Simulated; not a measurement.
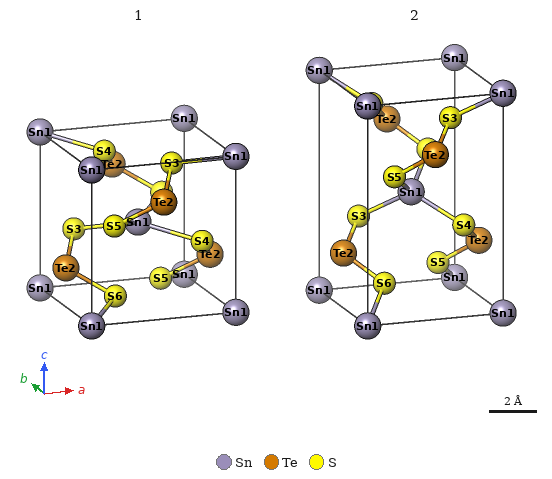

Two geometries of a crystal of SnTeS4 (built on the InPS4-82 type type), drawn at one scale. One is the start of a relaxation, the other its converged end. The picture is a ball-and-stick view of the conventional cell (2 times the calculation's cell), seen slightly off an axis. Lengths and directions refer to the drawn axes.

Level of theory: DFT, PBEsol, plane waves, PAW. (plane-wave cutoff 420 eV; k-point mesh 6 × 6 × 6; occupations fermi dirac; smearing width 0.03 eV; no spin polarisation; cell and atoms relaxed; force threshold 0.01 eV/Å; at most 120 steps)

### Which of the two is the end point?

Structure 1 is the relaxed one. Over 11 accepted moves (13 points after the start) the energy falls by 244 meV per atom. The largest force component goes from 2 to 0.00075 eV/Å. The pressure goes from 8.59 to 0.00 GPa. The line search rejected the trial step at point 9 of the run. At 1 point the geometry stayed and the basis and grid were re-selected for the new cell (energy shift of less than 0.05 meV per atom at most each time). The largest moves relative to the cell, 0.54 Å, are those of S3, S4, S5 and S6. S3 goes along [−2 3 3]. Te and Sn stay in place. The volume changes by −19.5 %, with a = b 6.138 → 6.537 Å (+6.5 %), c 9.731 → 6.902 Å (−29.1 %). Among the contacts that change: S3–S5 3.841 → 2.707 Å, Sn1–S3 2.678 → 2.976 Å, Te2–S3 2.191 → 2.428 Å. Among the angles between lasting bonds that change: S3–Sn1–S4 123.2° → 157.8°, Sn1–S5–Te2 106.7° → 85.7°, S3–Sn1–S5 103.1° → 92.1°. The space group stays I-4 (No. 82). The run took 110 s on 2 threads of Arm Neoverse V2, with other jobs on the host, peak memory 0.53 GiB.
